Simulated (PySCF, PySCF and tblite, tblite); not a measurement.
# C₆H₁₂GeO: conformers and averaged spectra

Which conformers does C₆H₁₂GeO (`O=C[C@@H]1CCC[CH2][GeH2]1`) populate, and what do their averaged NMR parameters look like?

Programs: PySCF 2.14.0 with density-fitted response routines of our own, and tblite 0.8.0. All values are computed, except where a source is named. Atoms count from 0 throughout.

### 1 The molecule as given

20 atoms, charge 0, multiplicity 1; geometry from: UFF geometry.

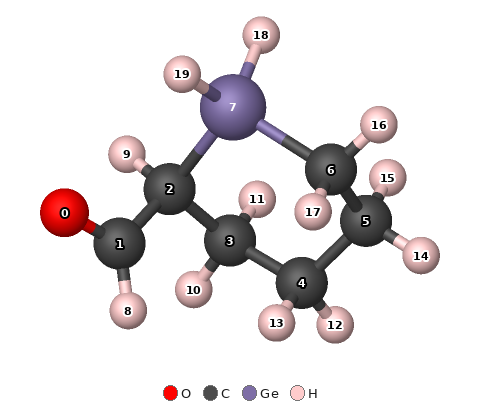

The starting geometry (oxygen red, carbon dark grey, germanium purple, hydrogen pink), atoms numbered.

### 2 GFN2-xTB relaxation, conformer 1

Job settings and geometry (Å):

```
{"job": {"xc": "GFN2-xTB", "basis": "xTB", "kind": "relax"}, "charge": 0, "multiplicity": 1}
O      3.088600     0.562900    -0.850800
C      2.175400    -0.226400    -0.644900
C      1.325200    -0.087500     0.591100
C      0.316400    -1.240800     0.727800
C     -0.791400    -1.278100    -0.332100
C     -1.794600    -0.113600    -0.210100
C     -1.177000     1.236300    -0.601800
Ge     0.359100     1.613600     0.538500
H      2.037100    -1.057400    -1.325300
H      1.974400    -0.074100     1.484100
H      0.873300    -2.210600     0.696400
H     -0.158200    -1.198200     1.743900
H     -1.360100    -2.225200    -0.212200
H     -0.345600    -1.287200    -1.361900
H     -2.656900    -0.301300    -0.876000
H     -2.183200    -0.061400     0.844600
H     -1.928100     2.044300    -0.471600
H     -0.848900     1.202400    -1.658300
H     -0.141300     1.965900     1.965700
H      1.230600     2.747100    -0.050100
```

Command:

```sh
OMP_NUM_THREADS=1 python ens_run.py task.json out
```

This one command runs the whole study; its stages follow in the order run.

The program printed:

```text
step      E/eV     max force
  0    -678.19141    2.406
  1    -678.29998    2.088
  2    -678.35699    0.617
  3    -678.37669    0.341
  4    -678.39069    0.220
  5    -678.39594    0.209
  6    -678.40227    0.179
  7    -678.40577    0.153
  8    -678.40922    0.148
  9    -678.41128    0.108
 10    -678.41273    0.101
 11    -678.41391    0.080
 12    -678.41506    0.075
 13    -678.41595    0.081
 14    -678.41657    0.058
 15    -678.41706    0.065
 16    -678.41756    0.061
 17    -678.41810    0.064
 18    -678.41863    0.076
 19    -678.41917    0.064
 20    -678.41974    0.068
 21    -678.42030    0.066
 22    -678.42076    0.051
 23    -678.42112    0.057
 24    -678.42147    0.050
 25    -678.42189    0.059
 26    -678.42235    0.061
 27    -678.42273    0.036
 28    -678.42273    0.036
 29    -678.42289    0.037
 30    -678.42313    0.055
 31    -678.42322    0.041
 32    -678.42333    0.046
 33    -678.42363    0.028
 34    -678.42372    0.028
 35    -678.42396    0.037
 36    -678.42410    0.037
 37    -678.42426    0.033
 38    -678.42441    0.032
 39    -678.42462    0.027
 40    -678.42487    0.040
 41    -678.42513    0.039
 42    -678.42537    0.036
 43    -678.42563    0.042
 44    -678.42594    0.042
 45    -678.42632    0.047
 46    -678.42674    0.054
 47    -678.42719    0.053
 48    -678.42769    0.053
 49    -678.42822    0.061
 50    -678.42874    0.077
 51    -678.42922    0.052
 52    -678.42889    0.329
 53    -678.43003    0.054
 54    -678.43042    0.045
 55    -678.42971    0.443
 56    -678.43148    0.084
 57    -678.43180    0.037
 58    -678.43115    0.402
 59    -678.43224    0.038
 60    -678.43245    0.051
 61    -678.43271    0.285
 62    -678.43315    0.092
 63    -678.43340    0.065
 64    -678.43403    0.064
 65    -678.43430    0.070
 66    -678.43496    0.075
 67    -678.43581    0.074
 68    -678.43690    0.074
 69    -678.43777    0.173
 70    -678.42975    0.828
 71    -678.43882    0.146
 72    -678.43923    0.093
 73    -678.43996    0.083
 74    -678.44036    0.088
 75    -678.44071    0.082
 76    -678.44118    0.049
 77    -678.44160    0.041
 78    -678.44191    0.052
 79    -678.44180    0.216
 80    -678.44236    0.034
 81    -678.44260    0.034
 82    -678.44333    0.031
 83    -678.44358    0.046
 84    -678.44391    0.069
 85    -678.44422    0.043
 86    -678.44462    0.034
 87    -678.44490    0.032
 88    -678.44518    0.054
 89    -678.44538    0.035
 90    -678.44556    0.029
 91    -678.44570    0.045
 92    -678.44582    0.046
 93    -678.44597    0.037
 94    -678.44612    0.031
 95    -678.44628    0.025
 96    -678.44639    0.024
 97    -678.44645    0.029
 98    -678.44651    0.037
 99    -678.44659    0.020
100    -678.44666    0.030
101    -678.44672    0.021
102    -678.44676    0.017
103    -678.44681    0.022
104    -678.44685    0.019
105    -678.44689    0.011
106    -678.44692    0.010
107    -678.44694    0.012
108    -678.44696    0.010
109    -678.44698    0.009
110    -678.44699    0.007
111    -678.44701    0.009
112    -678.44702    0.010
113    -678.44704    0.009
114    -678.44704    0.008
115    -678.44705    0.008
116    -678.44707    0.011
117    -678.44708    0.010
118    -678.44710    0.009
119    -678.44711    0.009
120    -678.44713    0.011
121    -678.44714    0.011
122    -678.44715    0.009
123    -678.44716    0.007
124    -678.44717    0.008
125    -678.44718    0.008
126    -678.44719    0.008
127    -678.44720    0.009
128    -678.44721    0.010
129    -678.44723    0.010
130    -678.44724    0.010
131    -678.44724    0.009
132    -678.44725    0.006
133    -678.44726    0.007
134    -678.44726    0.006
135    -678.44726    0.005
136    -678.44727    0.005
137    -678.44727    0.004
```

Relaxing gained 0.256 eV and moved the atoms by 0.31 Å on average (rms).

GFN2-xTB relaxation, conformer 2:

Job settings and geometry (Å):

```
{"job": {"xc": "GFN2-xTB", "basis": "xTB", "kind": "relax"}, "charge": 0, "multiplicity": 1}
O      2.792900    -0.762600    -1.379300
C      2.572300     0.223800    -0.687700
C      1.232200     0.460200    -0.073500
C      0.804400    -0.683600     0.839600
C     -0.581300    -0.469200     1.492100
C     -1.737900    -0.595100     0.467700
C     -1.783000     0.576900    -0.521200
Ge    -0.096800     0.702500    -1.478000
H      3.389400     0.915900    -0.486900
H      1.258200     1.403000     0.518800
H      0.802800    -1.655200     0.288000
H      1.550200    -0.782700     1.667300
H     -0.622600     0.525500     1.996900
H     -0.722500    -1.240800     2.267700
H     -1.649200    -1.544900    -0.083700
H     -2.696700    -0.619300     1.040000
H     -1.956500     1.528000     0.032700
H     -2.611500     0.415400    -1.242700
H      0.048300     2.079100    -2.168200
H      0.002300    -0.466000    -2.492700
```

The program printed:

```text
step      E/eV     max force
  0    -678.18593    1.997
  1    -678.28367    2.043
  2    -678.33363    0.486
  3    -678.35053    0.288
  4    -678.36304    0.232
  5    -678.36846    0.182
  6    -678.37584    0.190
  7    -678.38021    0.183
  8    -678.38446    0.150
  9    -678.38692    0.126
 10    -678.38839    0.089
 11    -678.38943    0.082
 12    -678.39053    0.091
 13    -678.39154    0.102
 14    -678.39231    0.096
 15    -678.39295    0.068
 16    -678.39361    0.074
 17    -678.39434    0.081
 18    -678.39505    0.074
 19    -678.39571    0.081
 20    -678.39642    0.063
 21    -678.39728    0.081
 22    -678.39824    0.077
 23    -678.39915    0.082
 24    -678.39994    0.074
 25    -678.40065    0.070
 26    -678.40139    0.077
 27    -678.40220    0.062
 28    -678.40302    0.077
 29    -678.40385    0.088
 30    -678.40472    0.086
 31    -678.40568    0.069
 32    -678.40677    0.077
 33    -678.40807    0.103
 34    -678.40955    0.148
 35    -678.41099    0.142
 36    -678.41226    0.087
 37    -678.41311    0.122
 38    -678.41361    0.266
 39    -678.41524    0.136
 40    -678.41677    0.098
 41    -678.41850    0.162
 42    -678.42002    0.184
 43    -678.42148    0.182
 44    -678.42251    0.060
 45    -678.42285    0.161
 46    -678.42364    0.061
 47    -678.42425    0.096
 48    -678.42545    0.102
 49    -678.42601    0.058
 50    -678.42653    0.076
 51    -678.42707    0.093
 52    -678.42762    0.079
 53    -678.42811    0.053
 54    -678.42870    0.053
 55    -678.42922    0.045
 56    -678.42958    0.036
 57    -678.42958    0.036
 58    -678.42970    0.033
 59    -678.42995    0.038
 60    -678.43003    0.033
 61    -678.43022    0.036
 62    -678.43032    0.035
 63    -678.43050    0.030
 64    -678.43062    0.027
 65    -678.43071    0.019
 66    -678.43079    0.026
 67    -678.43089    0.029
 68    -678.43099    0.027
 69    -678.43106    0.021
 70    -678.43111    0.018
 71    -678.43116    0.018
 72    -678.43120    0.017
 73    -678.43124    0.013
 74    -678.43126    0.011
 75    -678.43129    0.015
 76    -678.43132    0.017
 77    -678.43136    0.013
 78    -678.43138    0.012
 79    -678.43140    0.009
 80    -678.43142    0.013
 81    -678.43144    0.012
 82    -678.43145    0.008
 83    -678.43147    0.006
 84    -678.43148    0.010
 85    -678.43149    0.010
 86    -678.43150    0.009
 87    -678.43151    0.008
 88    -678.43152    0.008
 89    -678.43153    0.008
 90    -678.43155    0.009
 91    -678.43156    0.012
 92    -678.43158    0.014
 93    -678.43160    0.011
 94    -678.43161    0.008
 95    -678.43162    0.010
 96    -678.43163    0.010
 97    -678.43164    0.009
 98    -678.43165    0.008
 99    -678.43166    0.006
100    -678.43167    0.006
101    -678.43168    0.007
102    -678.43168    0.006
103    -678.43169    0.006
104    -678.43170    0.007
105    -678.43170    0.006
106    -678.43171    0.005
107    -678.43171    0.004
```

The energy fell by 0.246 eV, and the atoms moved 0.20 Å (root mean square).

### 3 GFN2-xTB relaxation, conformer 3

Job settings and geometry (Å):

```
{"job": {"xc": "GFN2-xTB", "basis": "xTB", "kind": "relax"}, "charge": 0, "multiplicity": 1}
O      3.496400    -1.029600     0.392200
C      2.597600    -0.477500    -0.256500
C      1.208400    -0.444500     0.283700
C      0.236600    -1.140100    -0.695300
C     -1.226500    -1.107500    -0.196400
C     -1.852000     0.300000    -0.300900
C     -1.270200     1.275700     0.730700
Ge     0.659400     1.415200     0.515100
H      2.842600    -0.029600    -1.202500
H      1.149100    -0.942500     1.277200
H      0.304900    -0.696300    -1.702500
H      0.540100    -2.216100    -0.774400
H     -1.302900    -1.487600     0.847700
H     -1.816200    -1.789500    -0.850900
H     -1.707300     0.720000    -1.319800
H     -2.944200     0.218100    -0.112100
H     -1.489200     0.911900     1.763800
H     -1.727500     2.271200     0.604900
H      1.321000     2.045300     1.763900
H      0.974800     2.214200    -0.770700
```

The program printed:

```text
step      E/eV     max force
  0    -678.10861    3.617
  1    -678.20469    3.736
  2    -678.29898    0.600
  3    -678.32314    0.470
  4    -678.34403    0.240
  5    -678.34998    0.193
  6    -678.35931    0.179
  7    -678.36445    0.232
  8    -678.37056    0.212
  9    -678.37459    0.129
 10    -678.37770    0.166
 11    -678.38010    0.164
 12    -678.38251    0.126
 13    -678.38464    0.097
 14    -678.38644    0.111
 15    -678.38819    0.112
 16    -678.39039    0.119
 17    -678.39310    0.142
 18    -678.39582    0.107
 19    -678.39825    0.128
 20    -678.40052    0.140
 21    -678.40293    0.135
 22    -678.40550    0.116
 23    -678.40779    0.106
 24    -678.40954    0.094
 25    -678.41099    0.106
 26    -678.41249    0.116
 27    -678.41402    0.103
 28    -678.41480    0.307
 29    -678.41623    0.118
 30    -678.41725    0.091
 31    -678.41855    0.077
 32    -678.41945    0.099
 33    -678.42073    0.093
 34    -678.42177    0.078
 35    -678.42272    0.063
 36    -678.42361    0.073
 37    -678.42456    0.085
 38    -678.42541    0.111
 39    -678.42609    0.073
 40    -678.42676    0.076
 41    -678.42748    0.113
 42    -678.42805    0.077
 43    -678.42856    0.046
 44    -678.42893    0.039
 45    -678.42893    0.039
 46    -678.42908    0.033
 47    -678.42936    0.061
 48    -678.42944    0.041
 49    -678.42952    0.039
 50    -678.42970    0.023
 51    -678.42975    0.022
 52    -678.42987    0.019
 53    -678.42993    0.018
 54    -678.43000    0.022
 55    -678.43006    0.020
 56    -678.43011    0.017
 57    -678.43016    0.014
 58    -678.43019    0.014
 59    -678.43022    0.016
 60    -678.43025    0.011
 61    -678.43028    0.011
 62    -678.43031    0.012
 63    -678.43034    0.016
 64    -678.43037    0.014
 65    -678.43040    0.012
 66    -678.43043    0.012
 67    -678.43046    0.011
 68    -678.43048    0.012
 69    -678.43050    0.013
 70    -678.43053    0.011
 71    -678.43054    0.010
 72    -678.43055    0.009
 73    -678.43056    0.009
 74    -678.43057    0.008
 75    -678.43059    0.009
 76    -678.43060    0.010
 77    -678.43061    0.009
 78    -678.43062    0.008
 79    -678.43064    0.008
 80    -678.43065    0.008
 81    -678.43066    0.007
 82    -678.43067    0.006
 83    -678.43068    0.006
 84    -678.43069    0.007
 85    -678.43069    0.007
 86    -678.43070    0.006
 87    -678.43070    0.007
 88    -678.43071    0.007
 89    -678.43072    0.006
 90    -678.43072    0.004
 91    -678.43072    0.004
```

Gain 0.322 eV; displacement 0.19 Å root mean square.

### 4 Shieldings, conformer 1: PBE0/6-31G*

Job settings and geometry (Å):

```
{"job": {"xc": "PBE0", "basis": "6-31G*", "kind": "nmr", "pop": true}, "charge": 0, "multiplicity": 1}
O      2.176121     0.656468    -1.433942
C      2.067053    -0.246669    -0.649000
C      1.311188    -0.129024     0.625581
C      0.294952    -1.265296     0.760539
C     -0.763109    -1.244861    -0.344148
C     -1.745633    -0.078100    -0.241514
C     -1.125271     1.266147    -0.617589
Ge     0.390025     1.640260     0.589107
H      2.527261    -1.235157    -0.851832
H      2.035419    -0.216459     1.442122
H      0.819385    -2.226603     0.732956
H     -0.199260    -1.184646     1.732927
H     -1.329159    -2.178922    -0.290228
H     -0.268197    -1.213901    -1.318557
H     -2.594613    -0.277394    -0.902108
H     -2.132370    -0.029294     0.780946
H     -1.884036     2.047782    -0.569426
H     -0.762613     1.230391    -1.645238
H     -0.106860     1.917763     1.989896
H      1.284570     2.778195     0.206473
```

The program printed:

```text
coarse grid: 73344 points
cycle   1  E = -2387.0072400818  dE =  4.403e-01  |g| = 8.660e-01  |ddm| = 4.049e+00
cycle   2  E = -2386.6519432880  dE =  3.553e-01  |g| = 1.589e+00  |ddm| = 2.284e+00
cycle   3  E = -2387.1472376992  dE = -4.953e-01  |g| = 2.335e-01  |ddm| = 1.714e+00
cycle   4  E = -2387.1576630044  dE = -1.043e-02  |g| = 6.481e-02  |ddm| = 2.491e-01
cycle   5  E = -2387.1585144882  dE = -8.515e-04  |g| = 1.280e-02  |ddm| = 6.917e-02
cycle   6  E = -2387.1585506647  dE = -3.618e-05  |g| = 4.090e-03  |ddm| = 1.556e-02
cycle   7  E = -2387.1585536953  dE = -3.031e-06  |g| = 1.037e-03  |ddm| = 4.311e-03
final grid: 155960 points
cycle   8  E = -2387.1586063298  dE =  2.263e-07  |g| = 1.700e-03  |ddm| = 3.455e-03
cycle   9  E = -2387.1586047597  dE =  1.570e-06  |g| = 3.327e-03  |ddm| = 3.838e-03
cycle  10  E = -2387.1586068668  dE = -2.107e-06  |g| = 2.301e-04  |ddm| = 2.640e-03
cycle  11  E = -2387.1586068768  dE = -1.001e-08  |g| = 3.014e-05  |ddm| = 2.092e-04
cycle  12  E = -2387.1586068770  dE = -2.178e-10  |g| = 7.037e-06  |ddm| = 3.737e-05
converged SCF energy = -2387.1586068770

GIAO shielding tensors (ppm)
atom      isotropic    diamagn.    paramagn.     s11        s22        s33       span
  0 O     -303.233     398.417    -701.650   -864.960   -385.414    340.675   1205.635
  1 C        0.688     250.997    -250.309    -86.186    -18.753    107.003    193.189
  2 C      153.272     245.674     -92.402    136.120    145.258    178.439     42.319
  3 C      167.956     244.228     -76.272    160.328    167.682    175.857     15.529
  4 C      168.422     244.361     -75.939    165.454    168.149    171.663      6.210
  5 C      167.531     242.863     -75.332    162.693    166.051    173.850     11.157
  6 C      183.270     243.292     -60.022    172.720    183.031    194.058     21.338
  7 Ge    1671.200    2760.107   -1088.907   1625.207   1658.714   1729.679    104.472
  8 H       22.183      27.446      -5.263     18.426     21.270     26.854      8.428
  9 H       30.151      29.446       0.705     25.380     29.135     35.938     10.557
 10 H       29.795      30.498      -0.703     24.145     28.505     36.735     12.590
 11 H       30.413      30.774      -0.361     27.559     28.337     35.342      7.782
 12 H       30.733      30.346       0.388     25.034     29.496     37.670     12.635
 13 H       31.190      31.443      -0.253     28.535     29.988     35.046      6.510
 14 H       30.242      29.700       0.542     24.281     28.918     37.526     13.245
 15 H       30.735      30.582       0.153     27.463     28.965     35.777      8.313
 16 H       31.297      29.019       2.278     25.674     28.755     39.462     13.787
 17 H       31.281      30.258       1.023     27.350     29.125     37.369     10.019
 18 H       28.450      30.387      -1.937     22.495     22.883     39.972     17.477
 19 H       27.819      29.614      -1.795     20.961     22.203     40.291     19.330
```

Run time: 84 s. Hardware: 1 thread of Intel Xeon at 2.50GHz, shared host; peak memory 0.83 GiB.

In short: HOMO -7.20 eV, LUMO -0.42 eV; dipole 2.45 D.

### 5 Shieldings, conformer 2: PBE0/6-31G*

Job settings and geometry (Å):

```
{"job": {"xc": "PBE0", "basis": "6-31G*", "kind": "nmr", "pop": false}, "charge": 0, "multiplicity": 1}
O      3.018498    -0.890759    -0.911765
C      2.544693     0.191869    -0.683182
C      1.257330     0.444180    -0.007789
C      0.784515    -0.720232     0.856076
C     -0.594202    -0.496435     1.474453
C     -1.741224    -0.587667     0.468052
C     -1.786772     0.601058    -0.489388
Ge    -0.078321     0.721733    -1.481882
H      3.052953     1.117488    -1.031896
H      1.310372     1.370766     0.569385
H      0.773481    -1.627070     0.245994
H      1.514452    -0.880499     1.655065
H     -0.619073     0.481206     1.964248
H     -0.751079    -1.255189     2.244874
H     -1.636909    -1.513651    -0.104349
H     -2.688354    -0.644217     1.012099
H     -1.939834     1.523104     0.074591
H     -2.629977     0.497003    -1.172913
H      0.139219     2.044843    -2.177034
H      0.065082    -0.366849    -2.507673
```

The program printed:

```text
coarse grid: 73344 points
cycle   1  E = -2387.0017183739  dE =  4.284e-01  |g| = 8.936e-01  |ddm| = 4.040e+00
cycle   2  E = -2386.5647695777  dE =  4.369e-01  |g| = 1.711e+00  |ddm| = 2.681e+00
cycle   3  E = -2387.1529760820  dE = -5.882e-01  |g| = 2.318e-01  |ddm| = 2.076e+00
cycle   4  E = -2387.1631077036  dE = -1.013e-02  |g| = 7.583e-02  |ddm| = 2.626e-01
cycle   5  E = -2387.1642569972  dE = -1.149e-03  |g| = 1.491e-02  |ddm| = 7.946e-02
cycle   6  E = -2387.1643087679  dE = -5.177e-05  |g| = 5.176e-03  |ddm| = 1.791e-02
cycle   7  E = -2387.1643145611  dE = -5.793e-06  |g| = 1.159e-03  |ddm| = 6.208e-03
final grid: 155960 points
cycle   8  E = -2387.1642654108  dE =  3.751e-07  |g| = 2.013e-03  |ddm| = 3.931e-03
cycle   9  E = -2387.1642631544  dE =  2.256e-06  |g| = 3.976e-03  |ddm| = 4.703e-03
cycle  10  E = -2387.1642661579  dE = -3.004e-06  |g| = 2.368e-04  |ddm| = 3.294e-03
cycle  11  E = -2387.1642661664  dE = -8.501e-09  |g| = 2.510e-05  |ddm| = 2.001e-04
cycle  12  E = -2387.1642661666  dE = -1.442e-10  |g| = 7.497e-06  |ddm| = 3.456e-05
converged SCF energy = -2387.1642661666

GIAO shielding tensors (ppm)
atom      isotropic    diamagn.    paramagn.     s11        s22        s33       span
  0 O     -239.619     397.002    -636.621   -771.285   -339.335    391.763   1163.048
  1 C       10.964     248.109    -237.145    -83.252      5.293    110.852    194.104
  2 C      148.141     247.184     -99.043    118.697    143.336    182.391     63.695
  3 C      169.340     244.709     -75.370    160.036    170.406    177.577     17.541
  4 C      167.473     243.788     -76.315    163.037    169.350    170.032      6.995
  5 C      168.521     243.233     -74.712    161.996    168.559    175.009     13.013
  6 C      180.744     243.049     -62.305    171.657    180.230    190.344     18.688
  7 Ge    1644.036    2760.218   -1116.182   1561.053   1666.708   1704.347    143.294
  8 H       22.368      25.695      -3.327     18.776     20.564     27.765      8.989
  9 H       29.968      31.164      -1.197     25.715     29.322     34.866      9.151
 10 H       30.098      32.065      -1.967     26.645     28.825     34.824      8.178
 11 H       30.276      30.746      -0.470     24.866     28.912     37.050     12.184
 12 H       31.135      31.094       0.041     28.195     29.192     36.017      7.822
 13 H       30.496      30.185       0.310     25.097     28.981     37.408     12.311
 14 H       30.754      30.656       0.098     27.650     28.562     36.049      8.399
 15 H       30.194      29.640       0.554     24.442     28.739     37.401     12.959
 16 H       31.346      29.868       1.479     27.025     29.140     37.874     10.849
 17 H       31.037      28.832       2.205     25.500     28.500     39.112     13.612
 18 H       27.890      29.391      -1.501     21.546     22.006     40.118     18.572
 19 H       28.457      30.596      -2.140     22.230     23.026     40.114     17.884
```

Run time: 75 s. Hardware: 1 thread of Intel Xeon at 2.50GHz, shared host; peak memory 0.8 GiB.

In short: HOMO -6.79 eV, LUMO -0.16 eV; dipole 3.32 D.

(Part 1 of 2 ends here.)
